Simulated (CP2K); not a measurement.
# SiH3IO (SMILES O[SiH2]I): MNDO

Aim: the energy change on altering one bond length of SiH3IO at MNDO, from 2 runs. 

Program for the calculation: CP2K 2026.2.

3 further runs of the same task are left out: 1 for a known fault of the program, 1 that didn't finish, 1 set aside as unsound or not needed.

## (1) The molecule

SiH3IO: 6 atoms, total charge 0, spin state singlet. SMILES: `O[SiH2]I`. The coordinates come from a GFN2-xTB relaxation. This is one conformer, not always the lowest.

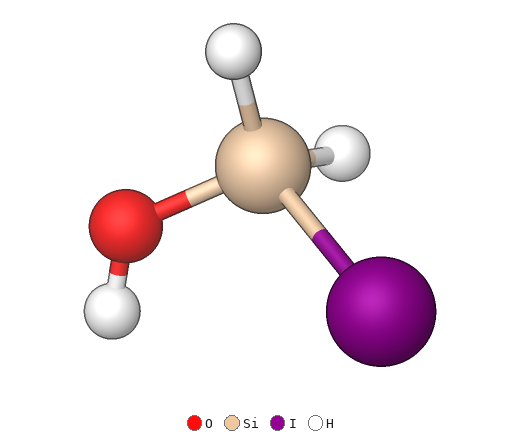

The structure, seen from a chosen angle (oxygen red, silicon light orange, iodine purple, hydrogen white).

## (2) Energy and forces at MNDO

molecule.xyz reads:

```xyz
6

O     -1.255710    -0.327440     0.102980
Si     0.231910     0.267550     0.274780
I      1.803680    -1.086510    -1.067240
H     -1.663380    -0.532160    -0.733230
H      0.358260     1.614990    -0.250720
H      0.525250     0.063560     1.673420
```

gas.inp reads:

```
&FORCE_EVAL
 METHOD QS
 &DFT
  &QS
   METHOD MNDO
   EPS_DEFAULT 1.0E-10
   &SE
    &COULOMB
     CUTOFF [angstrom] 50
     RC_RANGE [angstrom] 0
    &END COULOMB
    &EXCHANGE
     CUTOFF [angstrom] 50
     RC_RANGE [angstrom] 0
    &END EXCHANGE
   &END SE
  &END QS
  &POISSON
   PERIODIC NONE
   POISSON_SOLVER ANALYTIC
  &END POISSON
  &SCF
   SCF_GUESS ATOMIC
   EPS_SCF 1.0E-06
   MAX_SCF 150
   ADDED_MOS 4
   &DIAGONALIZATION
    ALGORITHM STANDARD
   &END DIAGONALIZATION
   &MIXING
    METHOD DIRECT_P_MIXING
    ALPHA 0.4
   &END MIXING
  &END SCF
  &PRINT
   &MOMENTS
    PERIODIC F
    REFERENCE COM
    MAX_MOMENT 1
   &END MOMENTS
   &MO ON
    ENERGIES T
    OCCUPATION_NUMBERS T
    NDIGITS 6
    &EACH
     QS_SCF 0
    &END EACH
    ADD_LAST NUMERIC
   &END MO
   &HIRSHFELD OFF
   &END HIRSHFELD
  &END PRINT
 &END DFT
 &SUBSYS
  &CELL
   ABC 15.5 14.7 14.7
   PERIODIC NONE
  &END CELL
  &TOPOLOGY
   COORD_FILE_NAME molecule.xyz
   COORD_FILE_FORMAT XYZ
   &CENTER_COORDINATES
   &END CENTER_COORDINATES
  &END TOPOLOGY
 &END SUBSYS
 &PRINT
  &FORCES ON
  &END FORCES
 &END PRINT
&END FORCE_EVAL
&GLOBAL
 PROJECT gas
 RUN_TYPE ENERGY_FORCE
 PRINT_LEVEL MEDIUM
&END GLOBAL
```

Launch:

```console
$ OMP_NUM_THREADS=1 cp2k.psmp -i gas.inp -o gas.out
```

Log:

```text
CP2K| version string:                                       CP2K version 2026.2
[...]
 GLOBAL| Method name                                                        CP2K
[...]
 GLOBAL| Run type                                                   ENERGY_FORCE
[...]
                             - Atoms:                                          6
[...]
                             - Spherical basis functions:                     15
[...]
 Number of electrons:                                                         20
[...]
     1 P_Mix/Diag. 0.40E+00    0.0     0.74318683       -25.9705674314 -2.60E+01
[...]
    19 DIIS/Diag.  0.26E-06    0.0     0.00000029       -29.2158862442 -1.38E-12
  *** SCF run converged in    19 steps ***
  Core-core repulsion energy [eV]:                            820.35959453276575
  Core Hamiltonian energy [eV]:                             -1326.75560502114354
  Two-electron integral energy [eV]:                         -577.21736962494970
  Electronic energy [eV]:                                   -1615.36428983361839
  Total energy [eV]:                                         -795.00469530085252
  Atomic reference energy [eV]:                               792.19273251629932
  Heat of formation [kcal/mol]:                               -64.84540743239860
[...]
 SE_DIPOLE| Moment [Debye]          2.10079363      -2.06126887      -0.60997366
 SE_DIPOLE| Derivative [a.u.]       0.00000000       0.00000000       0.00000000
 ENERGY| Total FORCE_EVAL ( QS ) energy [hartree]            -29.215886244216627
 FORCES| Atomic forces [hartree/bohr]
 FORCES|   Atom     x               y               z               |f|
 FORCES|      1 -2.62985827E-02 -8.75364513E-03 -2.74005440E-02   3.89747555E-02
 FORCES|      2  3.27075363E-02  1.14669357E-02  1.11999743E-02   3.64240713E-02
 FORCES|      3 -6.95510544E-03  7.88099336E-03  7.17725688E-03   1.27277871E-02
 FORCES|      4  6.56484069E-03  5.26889981E-03  2.11202421E-02   2.27359421E-02
 FORCES|      5 -4.08465619E-03 -2.35703652E-02  1.07126149E-02   2.62108117E-02
 FORCES|      6 -1.93403264E-03  7.70718143E-03 -2.28095443E-02   2.41540149E-02
 FORCES| Sum    -1.38777878E-17 -1.38777878E-16 -1.66533454E-16
 FORCES| Total atomic force                                       2.17221738E-16
[...]
```

Wall time 0.44 s (1 thread of Arm Neoverse N1, shared host); peak memory 0.13 GiB.

## (3) The distorted shape

molecule.xyz reads:

```xyz
6

O     -1.805824     0.146476     0.572682
Si    -0.318204     0.741466     0.744482
I      1.803680    -1.086510    -1.067240
H     -2.213494    -0.058244    -0.263528
H     -0.191854     2.088906     0.218982
H     -0.024864     0.537476     2.143122
```

run.inp reads:

```
&GLOBAL
   PROJECT_NAME run
   RUN_TYPE ENERGY_FORCE
   PRINT_LEVEL MEDIUM
&END
&FORCE_EVAL
   METHOD QS
   &DFT
      &QS
         METHOD MNDO
         EPS_DEFAULT 1.0E-10
         &SE
            &COULOMB
               CUTOFF [angstrom] 50
               RC_RANGE [angstrom] 0
            &END
            &EXCHANGE
               CUTOFF [angstrom] 50
               RC_RANGE [angstrom] 0
            &END
         &END
      &END
      &POISSON
         PERIODIC NONE
         POISSON_SOLVER ANALYTIC
      &END
      &SCF
         SCF_GUESS ATOMIC
         EPS_SCF 1.0E-06
         MAX_SCF 150
         ADDED_MOS 4
         &DIAGONALIZATION
            ALGORITHM STANDARD
         &END
         &MIXING
            METHOD DIRECT_P_MIXING
            ALPHA 0.4
         &END
      &END
      &PRINT
         &MOMENTS
            PERIODIC F
            REFERENCE COM
            MAX_MOMENT 1
         &END
         &MO ON
            ENERGIES T
            OCCUPATION_NUMBERS T
            NDIGITS 6
            &EACH
               QS_SCF 0
            &END
            ADD_LAST NUMERIC
         &END
         &HIRSHFELD OFF
         &END
      &END
   &END
   &SUBSYS
      &CELL
         ABC 16 15.2 15.2
         PERIODIC NONE
      &END
      &TOPOLOGY
         COORD_FILE_NAME molecule.xyz
         COORD_FILE_FORMAT XYZ
         &CENTER_COORDINATES
         &END
      &END
   &END
   &PRINT
      &FORCES ON
      &END
   &END
&END
```

Launch:

```console
$ OMP_NUM_THREADS=1 cp2k.psmp run.inp > run.out
```

Log:

```text
CP2K| version string:                                       CP2K version 2026.2
[...]
 GLOBAL| Method name                                                        CP2K
[...]
 GLOBAL| Run type                                                   ENERGY_FORCE
[...]
                             - Atoms:                                          6
[...]
                             - Spherical basis functions:                     15
[...]
 Number of electrons:                                                         20
[...]
     1 P_Mix/Diag. 0.40E+00    0.0     0.74213652       -26.0033603990 -2.60E+01
[...]
    20 DIIS/Diag.  0.14E-06    0.0     0.00000083       -29.1429524448 -1.88E-12
  *** SCF run converged in    20 steps ***
  Core-core repulsion energy [eV]:                            739.72926065199238
  Core Hamiltonian energy [eV]:                             -1331.58993239944812
  Two-electron integral energy [eV]:                         -402.31878788172713
  Electronic energy [eV]:                                   -1532.74932634031188
  Total energy [eV]:                                         -793.02006568831939
  Atomic reference energy [eV]:                               792.19273251629932
  Heat of formation [kcal/mol]:                               -19.07875769789092
[...]
 SE_DIPOLE| Moment [Debye]          4.31200565      -3.95300251      -2.42036550
 SE_DIPOLE| Derivative [a.u.]       0.00000000       0.00000000       0.00000000
 ENERGY| Total FORCE_EVAL ( QS ) energy [hartree]            -29.142952444781777
 FORCES| Atomic forces [hartree/bohr]
 FORCES|   Atom     x               y               z               |f|
 FORCES|      1 -9.15636688E-03 -9.83158886E-03 -3.26299381E-02   3.52875623E-02
 FORCES|      2  3.19042371E-02  4.11533091E-03  6.76508833E-03   3.28722179E-02
 FORCES|      3 -3.02626736E-02  2.56503205E-02  2.50221779E-02   4.69028543E-02
 FORCES|      4  4.73560672E-03  4.82606299E-03  2.12677292E-02   2.23166566E-02
 FORCES|      5  6.06705155E-04 -2.82163731E-02  5.91828501E-03   2.88367457E-02
 FORCES|      6  2.17249155E-03  3.45624755E-03 -2.63433424E-02   2.66577766E-02
 FORCES| Sum     1.52655666E-16 -3.60822483E-16 -1.38777878E-17
 FORCES| Total atomic force                                       3.92032154E-16
[...]
```

It took 0.46 s on 1 thread of Arm Neoverse N1, shared host; peak memory 0.13 GiB.

## (4) What came out

Level: MNDO.

| quantity | value |
| --- | --- |
| first shape: total energy | -29.21589 Eh |
| first shape: dipole moment | 3.01 D |
| first shape: HOMO energy | -10.02 eV |
| first shape: LUMO energy | -0.50 eV |
| first shape: HOMO–LUMO gap | 9.51 eV |
| first shape: heat of formation at this unrelaxed shape | -64.8 kcal/mol |
| first shape: largest force on an atom | 2.004 eV/Å |
| distorted shape: total energy | -29.14295 Eh |
| distorted shape: dipole moment | 6.33 D |
| distorted shape: HOMO energy | -8.37 eV |
| distorted shape: LUMO energy | -1.73 eV |
| distorted shape: HOMO–LUMO gap | 6.64 eV |
| distorted shape: heat of formation at this unrelaxed shape | -19.1 kcal/mol |
| distorted shape: largest force on an atom | 2.412 eV/Å |
| energy change with the Si2–I3 bond stretched from 2.471 to 3.336 Å | 1.985 eV |

What this shows: With the Si2–I3 bond stretched from 2.471 to 3.336 Å the energy rises by 1.98 eV (46 kcal/mol). The first shape isn't relaxed at this level, so the change isn't measured from a minimum. The largest force (first shape) is 2.00 eV/Å: the shape isn't a stationary point for this species at this level.
